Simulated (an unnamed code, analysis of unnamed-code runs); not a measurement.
**MgH2 (P4_2/mnm), V_H hop (2.5 Å): attempt frequency at charge +1**

Aim: the prefactor of a hop in MgH2 (P4_2/mnm) (V_H hop (2.5 Å), charge +1) from the modes of the moving atom at the start and at the top of a path found beforehand. Model: a cell of 72 host atoms with 1 H taken out.

Main program and level: unnamed code; plane-wave PAW DFT, PBEsol; finite-difference force constants of the moving atom alone.

## (1) Set-up

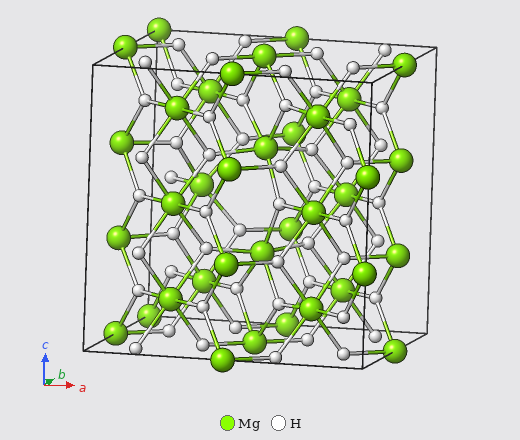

The cell as given, slightly off an axis (magnesium green, hydrogen white). Some periodic images of atoms are drawn too.

The cell holds 71 atoms: 24 Mg and 47 H. Cell: a = 8.954 Å, b = 8.954 Å, c = 9.023 Å, α = 90.0°, β = 90.0°, γ = 90.0°. It derives from MgH2 (space group P4_2/mnm). Nearest the centre at fractional (0.500, 0.500, 0.500): H47 at 1.16 Å, Mg67 at 1.67 Å, Mg61 at 1.67 Å, H15 at 2.39 Å, H64 at 2.39 Å, H9 at 2.39 Å, H70 at 2.39 Å, Mg42 at 3.17 Å. The cell carries charge +1.

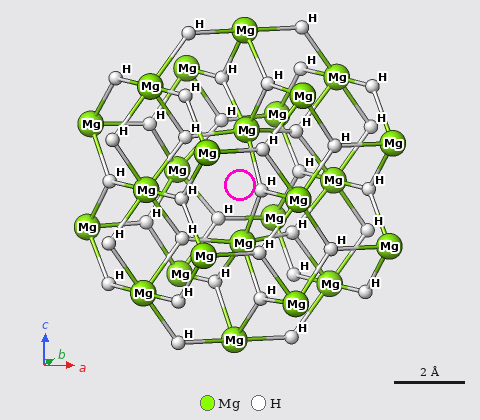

The atoms within 5 Å of the centre. A ring marks the middle of the ideal hop wherever no atom is near it.

The cell's shortest repeat is 9.0 Å.

## (2) Vibrations of the moving atom at the start point

Harmonic transition-state theory takes the prefactor from the modes at the minimum and at the top. Only the moving atom is displaced, by 0.02 Å, which takes six displaced runs and a reference; the host's atoms are held.

qp1.start.modes/input.yaml

```yaml
crystal:
  lattice:
    - [8.95437031, 0.0, 0.0]
    - [0.0, 8.95437031, 0.0]
    - [0.0, 0.0, 9.0232221]
  atoms:
    - { symbol: Mg, position: [0.24880192, 0.25058389, 0.16628304] }
    - { symbol: Mg, position: [0.00699185, -0.00659955, -6.803e-05] }
    - { symbol: H, position: [0.34738708, 0.3486135, 0.00016615] }
    - { symbol: H, position: [0.40056091, 0.09744195, 0.16792473] }
    - { symbol: H, position: [0.15295134, 0.15066796, -0.00014524] }
    - { symbol: H, position: [0.098461, 0.40422277, 0.16797304] }
    - { symbol: Mg, position: [0.2468829, 0.25036357, 0.49995531] }
    - { symbol: Mg, position: [-0.00521859, 0.00551415, 0.33081145] }
    - { symbol: H, position: [0.34639502, 0.35694114, 0.33632617] }
    - { symbol: H, position: [0.39953456, 0.09820039, 0.49990494] }
    - { symbol: H, position: [0.15132487, 0.15395107, 0.33289282] }
    - { symbol: H, position: [0.09167723, 0.3987827, 0.49988963] }
    - { symbol: Mg, position: [0.24912084, 0.25078573, 0.83377413] }
    - { symbol: Mg, position: [-0.00506832, 0.0055537, 0.66903866] }
    - { symbol: H, position: [0.34612814, 0.35776534, 0.66342872] }
    - { symbol: H, position: [0.40069291, 0.09768757, 0.83204459] }
    - { symbol: H, position: [0.15203956, 0.15347266, 0.66710742] }
    - { symbol: H, position: [0.09876864, 0.40419069, 0.83226978] }
    - { symbol: Mg, position: [0.2542676, 0.74624905, 0.16834896] }
    - { symbol: Mg, position: [0.00023769, 0.50150425, 0.00013266] }
    - { symbol: H, position: [0.34978794, 0.84430384, 3.006e-05] }
    - { symbol: H, position: [0.4066366, 0.59420534, 0.17052617] }
    - { symbol: H, position: [0.15623902, 0.65053904, -8.16e-06] }
    - { symbol: H, position: [0.10152861, 0.89933506, 0.17239142] }
    - { symbol: Mg, position: [0.22846477, 0.77192474, 0.4999914] }
    - { symbol: Mg, position: [-0.00061499, 0.50022481, 0.33369521] }
    - { symbol: H, position: [0.35432166, 0.83933026, 0.34140866] }
    - { symbol: H, position: [0.16108776, 0.64618777, 0.34088712] }
    - { symbol: H, position: [0.0862211, 0.91396143, 0.49989991] }
    - { symbol: Mg, position: [0.25421506, 0.74612995, 0.83166599] }
    - { symbol: Mg, position: [-0.00042693, 0.49999821, 0.66639472] }
    - { symbol: H, position: [0.35404838, 0.83956756, 0.65911529] }
    - { symbol: H, position: [0.40635898, 0.59384642, 0.82937124] }
    - { symbol: H, position: [0.1612793, 0.64592866, 0.65854425] }
    - { symbol: H, position: [0.10095666, 0.89868373, 0.82750521] }
    - { symbol: Mg, position: [0.75461753, 0.24559127, 0.16385946] }
    - { symbol: Mg, position: [0.4989254, 0.00022307, -7.4e-05] }
    - { symbol: H, position: [0.85188882, 0.34621277, 0.00031335] }
    - { symbol: H, position: [0.90441164, 0.09588797, 0.16326199] }
    - { symbol: H, position: [0.65421978, 0.14860038, -0.0002408] }
    - { symbol: H, position: [0.60398369, 0.39649417, 0.15302384] }
    - { symbol: Mg, position: [0.75078657, 0.24964676, 0.50001265] }
    - { symbol: Mg, position: [0.50039106, 0.00091544, 0.3336557] }
    - { symbol: H, position: [0.84031772, 0.35302935, 0.33310368] }
    - { symbol: H, position: [0.900043, 0.10050066, 0.49996234] }
    - { symbol: H, position: [0.64836107, 0.15886045, 0.3328156] }
    - { symbol: H, position: [0.59154646, 0.40889331, 0.49993415] }
    - { symbol: Mg, position: [0.75487676, 0.24579978, 0.83618481] }
    - { symbol: Mg, position: [0.50019645, 0.00109976, 0.66633911] }
    - { symbol: H, position: [0.84142778, 0.35221418, 0.66722378] }
    - { symbol: H, position: [0.90463041, 0.0960561, 0.83661229] }
    - { symbol: H, position: [0.64743148, 0.16011501, 0.66694169] }
    - { symbol: H, position: [0.60402183, 0.3964506, 0.8469929] }
    - { symbol: Mg, position: [0.74957996, 0.75131711, 0.16627757] }
    - { symbol: Mg, position: [0.49701368, 0.50340704, -3.33e-05] }
    - { symbol: H, position: [0.84968292, 0.84751485, 0.000192] }
    - { symbol: H, position: [0.90283182, 0.59987559, 0.16803567] }
    - { symbol: H, position: [0.6518359, 0.65299711, -0.00014827] }
    - { symbol: H, position: [0.59612171, 0.9016126, 0.16774166] }
    - { symbol: Mg, position: [0.75003623, 0.75348505, 0.50010066] }
    - { symbol: Mg, position: [0.51869496, 0.48151134, 0.31721206] }
    - { symbol: H, position: [0.84679086, 0.84845439, 0.33289531] }
    - { symbol: H, position: [0.90246402, 0.60106088, 0.50014824] }
    - { symbol: H, position: [0.64261721, 0.6542974, 0.33659454] }
    - { symbol: H, position: [0.60156747, 0.90867708, 0.50012815] }
    - { symbol: Mg, position: [0.74986995, 0.75160814, 0.83377404] }
    - { symbol: Mg, position: [0.51903449, 0.48159635, 0.68272995] }
    - { symbol: H, position: [0.84638567, 0.84915714, 0.66714504] }
    - { symbol: H, position: [0.90317135, 0.59997754, 0.8321242] }
    - { symbol: H, position: [0.64360341, 0.65390829, 0.66371552] }
    - { symbol: H, position: [0.59616383, 0.90190111, 0.83203226] }
  symmetry: { detect: false }
total_charge: 1
basis:
  ecutwfc: 420
  xc_grid: 2
hamiltonian:
  xc: pbesol
kpoints:
  mp_grid: { grid: [1, 1, 1], shift: [0.25, 0.25, 0.25] }
scf:
  occupations: { method: fixed }
  max_iter: 120
phonons:
  supercell: [1, 1, 1]
  displaced_sites: [46]
  amplitude: 0.02
```

Command:

```console
> dft run input.yaml --threads 4 --pin off --max-ram 7536MiB --backend cpu --events-out ev --progress --plain --runs-dir out
```

Numbers of over 12 decimals in the logs are rounded to 6 here.

The program printed:

```text
[... repeated set-up lines and file paths are left out, and long positions are rounded to six places ...]
Engine: dft, aarch64-unknown-linux-gnu
Pseudopotentials: kind: paw
Pseudopotential: Mg, paw, valence charge 10, recommended cutoff 420 eV (normal), Mg.paw
Pseudopotential: H, paw, valence charge 1, recommended cutoff 420 eV (normal), H.paw
Functional definition: PBEsol
  exchange = pbesol_x
  correlation = pbesol_c
Crystal: 71 atoms, lattice volume = 723.489 Å³
Basis set: ecut = 420 eV, 14111 PW (Γ), exchange–correlation on 120×120×128 points (8 copies of the dense FFT grid, shifted against one another)
Bands: 214, of which v1, the nominal top of the filled ones, is band 143 counted from 1 (142 counted from 0)
Symmetry: 1 space group operations
k-points: 1
Non-local potential: Mg, projectors of the file, l = 0: 3, l = 1: 2, l = 2: 1
Non-local potential: H, projectors of the file, l = 0: 2, l = 1: 1
PAW form: soft (Blöchl's): semilocal exchange-correlation on the pseudo side does not see the compensation charge
PAW frozen core: Mg, regenerated for the run's functional, and the local potential with it (the file was generated under x = pbe(κ = 0.804, μ = 0.219515), c = pbe(β = 0.066725))
PAW one-centre angular grid: Mg, 110 points (default); XC on 64 Gauss nodes
PAW one-centre angular grid: H, 110 points (default); XC on 64 Gauss nodes
Initial density: superposition of atomic densities (neutral atoms scaled as one to the charged cell's electrons: chi_scale 0, normalization atom), corrected by the library's trained network
Initial wavefunctions: pseudopotential atomic-orbital guess
Functional: x = pbesol(κ = 0.804, μ = 0.123457), c = pbesol(β = 0.046)
SCF iter   1: F=—  HF=-46641.365366 eV  |F-HF|=—  |Δ(HF+E_count)|=         —  Δρ=1.03e-2  dr2=6.42e-1  ethr=1.77e-3  ⟨swp⟩=5.0  Hψ=777  notcnv=0  defer=69
preconditioner: auto → Resta (q_TF=auto, 2.337 Å⁻¹)  ε∞=2.8  [insulator: Δε(μ)=3.227 eV  Ē_g=9.890 eV  n_scr=170 (ndim 8)  ℏωp=13.4 eV  f_vac=0.002  ε∞_Penn≈2.8]
SCF iter   2: F=—  HF=-46641.144505 eV  |F-HF|=—  |Δ(HF+E_count)|=   2.21e-1  Δρ=4.61e-3  dr2=1.49e-1  ethr=2.24e-4  ⟨swp⟩=2.0  Hψ=249  notcnv=0  defer=69
SCF iter   3: F=—  HF=-46641.078046 eV  |F-HF|=—  |Δ(HF+E_count)|=   6.65e-2  Δρ=5.50e-4  dr2=2.77e-3  ethr=5.22e-5  ⟨swp⟩=2.0  Hψ=198  notcnv=0  defer=69
SCF iter   4: F=—  HF=-46641.077768 eV  |F-HF|=—  |Δ(HF+E_count)|=   2.78e-4  Δρ=1.76e-4  dr2=2.34e-4  ethr=9.67e-7  ⟨swp⟩=2.0  Hψ=269  notcnv=0  defer=69
SCF iter   5: F=—  HF=-46641.077845 eV  |F-HF|=—  |Δ(HF+E_count)|=   7.73e-5  Δρ=2.79e-5  dr2=1.09e-5  ethr=8.19e-8  ⟨swp⟩=2.0  Hψ=197  notcnv=0  defer=65
SCF iter   6: F=—  HF=-46641.078226 eV  |F-HF|=—  |Δ(HF+E_count)|=   3.81e-4  Δρ=6.82e-6  dr2=6.19e-7  ethr=3.80e-9  ⟨swp⟩=2.0  Hψ=262  notcnv=0  defer=65
SCF iter   7: F=—  HF=-46641.078227 eV  |F-HF|=—  |Δ(HF+E_count)|=   5.16e-7  Δρ=1.44e-6  dr2=1.38e-8  ethr=2.16e-10  ⟨swp⟩=2.0  Hψ=290  notcnv=0  defer=65
SCF iter   8: F=-46641.078227 eV  HF=-46641.078227 eV  |F-HF|=1.89e-10  |Δ(HF+E_count)|=   9.40e-9  Δρ=3.48e-7  dr2=6.58e-10  ethr=1.00e-12  ⟨swp⟩=16.0  Hψ=1553  notcnv=0
SCF 1 converged in 8 iterations: F = -46641.078227 eV  dr2 = 6.58e-10
  greatest PAW one-centre occupation: 1.000 electrons in one spin orbital (limit 2), on the Mg atom at site 24 (counted from 0), in its partial waves of l = 0
Initial density: handed on by an earlier stage of this run
Initial wavefunctions: those handed on with the density
iter 1 solved again at ethr=2.42e-7 eV; its pass at ethr=3.10e-3 eV (dr2=6.92e-4 eV) is discarded
SCF iter   1: F=—  HF=-46641.077538 eV  |F-HF|=—  |Δ(HF+E_count)|=         —  Δρ=3.38e-4  dr2=8.58e-4  ethr=2.42e-7  ⟨swp⟩=2.0  Hψ=539  notcnv=0  defer=64
[...]
SCF 2 converged in 7 iterations: F = -46641.077645 eV  dr2 = 9.24e-12
[...]
SCF 3 converged in 5 iterations: F = -46641.077703 eV  dr2 = 2.08e-11
[...]
SCF 4 converged in 7 iterations: F = -46641.077690 eV  dr2 = 9.64e-12
[...]
SCF 5 converged in 5 iterations: F = -46641.077659 eV  dr2 = 2.04e-11
[...]
SCF iter   4: F=—  HF=-46641.076965 eV  |F-HF|=—  |Δ(HF+E_count)|=   3.65e-4  Δρ=2.67e-6  dr2=4.23e-8  ethr=3.74e-10  ⟨swp⟩=2.0  Hψ=292  notcnv=0  defer=64
SCF iter   5: F=—  HF=-46641.076965 eV  |F-HF|=—  |Δ(HF+E_count)|=   1.33e-8  Δρ=5.82e-7  dr2=1.72e-9  ethr=1.48e-11  ⟨swp⟩=2.0  Hψ=292  notcnv=0  defer=64
SCF iter   6: F=—  HF=-46641.076965 eV  |F-HF|=—  |Δ(HF+E_count)|=  7.20e-10  Δρ=1.25e-7  dr2=1.01e-10  ethr=1.00e-12  ⟨swp⟩=4.0  Hψ=647  notcnv=0
SCF iter   7: F=-46641.076965 eV  HF=-46641.076965 eV  |F-HF|=7.28e-12  |Δ(HF+E_count)|=  5.82e-11  Δρ=2.26e-8  dr2=4.03e-12  ethr=1.00e-12  ⟨swp⟩=3.0  Hψ=504  notcnv=0
SCF 6 converged in 7 iterations: F = -46641.076965 eV  dr2 = 4.03e-12
iter 1 solved again at ethr=3.84e-10 eV; its pass at ethr=3.10e-3 eV (dr2=1.10e-6 eV) is discarded
SCF iter   1: F=—  HF=-46641.076588 eV  |F-HF|=—  |Δ(HF+E_count)|=         —  Δρ=2.54e-5  dr2=1.32e-6  ethr=3.84e-10  ⟨swp⟩=2.0  Hψ=541  notcnv=0  defer=64
SCF iter   2: F=—  HF=-46641.076942 eV  |F-HF|=—  |Δ(HF+E_count)|=   3.53e-4  Δρ=1.29e-5  dr2=3.46e-7  ethr=3.84e-10  ⟨swp⟩=3.0  Hψ=292  notcnv=0  defer=64
SCF iter   3: F=—  HF=-46641.076942 eV  |F-HF|=—  |Δ(HF+E_count)|=   1.30e-7  Δρ=9.60e-7  dr2=4.86e-9  ethr=1.21e-10  ⟨swp⟩=2.0  Hψ=196  notcnv=0  defer=64
SCF iter   4: F=—  HF=-46641.076942 eV  |F-HF|=—  |Δ(HF+E_count)|=  8.73e-11  Δρ=2.24e-7  dr2=2.89e-10  ethr=1.70e-12  ⟨swp⟩=2.0  Hψ=284  notcnv=0  defer=64
SCF iter   5: F=-46641.076942 eV  HF=-46641.076942 eV  |F-HF|=7.28e-12  |Δ(HF+E_count)|=  1.46e-11  Δρ=6.34e-8  dr2=1.97e-11  ethr=1.00e-12  ⟨swp⟩=4.0  Hψ=505  notcnv=0
SCF 7 converged in 5 iterations: F = -46641.076942 eV  dr2 = 1.97e-11
SCF converged after 8 iterations
Free energy (F): -46641.078227 eV
Harris-Foulkes:  -46641.078227 eV  (|F-HF|=1.89e-10)
Internal energy: -46641.078227 eV  (E = F + TS)
E sigma→0 (E₀):  -46641.078227 eV
Fermi energy:    1.964087 eV
--- Per-component energies (eV) ---
  E_band       = -8950.410595
  E_kinetic    = 2460.558632
  E_local      = -41343.461772  (includes V_loc(G=0)·N_el)
  E_nonlocal   = 2363.772554
  E_hartree    = 14832.739501
  E_xc         = -1104.248580
  E_vxc        = -1435.079542  (∫ρ·V_xc dr)
  E_paw        = -6766.685333  (= ΣΔE_a)
  E_vpaw       = -661.622304  (= ΣTr[D̂ρ^β])
  E_aug_tail   = -0.059029  (compensation charges beyond the density's cutoff)
  E_ewald      = -17085.106894
  E_core_change = 1.412694  (= ΣΔE_core)
  E_smearing   = -0.000000  (= −TS)
  E_closure    = -0.000000  (closes the sum)
  E_deformation_potential = 10.098137  (in the stress; not in F)
  Σ components = -46641.078227   (vs F -46641.078227, Δ=0.00e0)
--- Forces (eV/Å), atoms counted from 1 ---
  atom   1  Mg     0.00000560    -0.00301500    -0.00273320
  atom   2  Mg    -0.00017401     0.00054035     0.00085901
  [... 4 atoms left out ...]
  atom   7  Mg    -0.00010951    -0.00394949    -0.00143137
  [... 1 atom left out ...]
  atom   9  H      0.00045974     0.00058784    -0.00158147
  [... 5 atoms left out ...]
  atom  15  H     -0.00015059     0.00121248     0.00232603
  [... 26 atoms left out ...]
  atom  42  Mg     0.00151053    -0.00118415    -0.00053092
  [... 4 atoms left out ...]
  atom  47  H     -0.00116759     0.00049947     0.00058570
  [... 12 atoms left out ...]
  atom  60  Mg     0.00517636     0.00161765     0.00018558
  atom  61  Mg     0.00391209    -0.00260812     0.00344211
  [... 2 atoms left out ...]
  atom  64  H     -0.00084595     0.00072602    -0.00158604
  [... 2 atoms left out ...]
  atom  67  Mg     0.00067860    -0.00327130    -0.00261600
  [... 2 atoms left out ...]
  atom  70  H     -0.00079271    -0.00003653     0.00139919
  [... 1 atom left out ...]
  max |Σ_I F_I| component: 7.90e-6 eV/Å
--- Band table (eV) ---
  k-point 0: bands = ["-71.6007", "-71.6002", "-71.5291", "-71.3231", [... 206 left out ...] "12.8647", "12.8797", "12.9108", "12.9829"]
--- Phonons: 6 displaced members + reference (amplitude 0.02 Å, Σ member SCF iterations 36) ---
  symmetry images taken by strict's conditions (phonons.symmetry_images: auto; settled by no image being taken that strict refuses)
  force constants formed among 1 of 71 sites (H 46); the other 70 at rest. The modes move the named sites alone.
  the frequencies, the zero-point energy and the sums are of the block with the acoustic sum rule laid on its rows. Row sums over every site: 1.0e-4 eV/Å² at the most
  transpose residual: 1.8e-5 eV/Å²
  largest component of a force at the reference: 1.2e-3 eV/Å on a named site, 7.3e-3 eV/Å on a site at rest
  frequencies among the named sites at Γ of the cell (cm⁻¹): 607.92 1058.70 1310.72
  unstable modes among the named sites: 0
  frequencies as built, with no sum rule (cm⁻¹): 607.93 1058.69 1310.72
  zero-point energy: 0.184572 eV/cell   skipped modes (ω ≤ 0): 0
  not written: the harmonic force-constant file, the file of eigenvectors (these modes' are written with the force constants), the density of states and the dispersion, which are of every site
```

Elapsed: 30 s, on 4 threads of Arm Neoverse V2, shared host; peak memory 1.1 GiB.

In the SCF lines HF is the Harris–Foulkes energy and dr2 the Hartree energy of the density residual, in eV; the loop may stop once dr2 is under the threshold and the program's other checks hold. Hψ counts applications of the Hamiltonian.

Read from the output:

```yaml
free_energy: -46641.0782 eV
frequencies_of_moving_atom: 607.9, 1059, 1311 cm⁻¹ (negative: imaginary)
```

The three modes are 608, 1059 and 1311 cm⁻¹: all real, a minimum for this atom with the others held.

[end of part 1 of 2]

[Logs are printed without paths, hosts, clocks, repeated set-up lines and the standing remarks that a program may print on its own settings, such as how far it seeks lower states.]

[Hosts, paths, dates, database ids (printed as entryN), source tags and the programs' standing remarks are cut or masked in the printed files.]
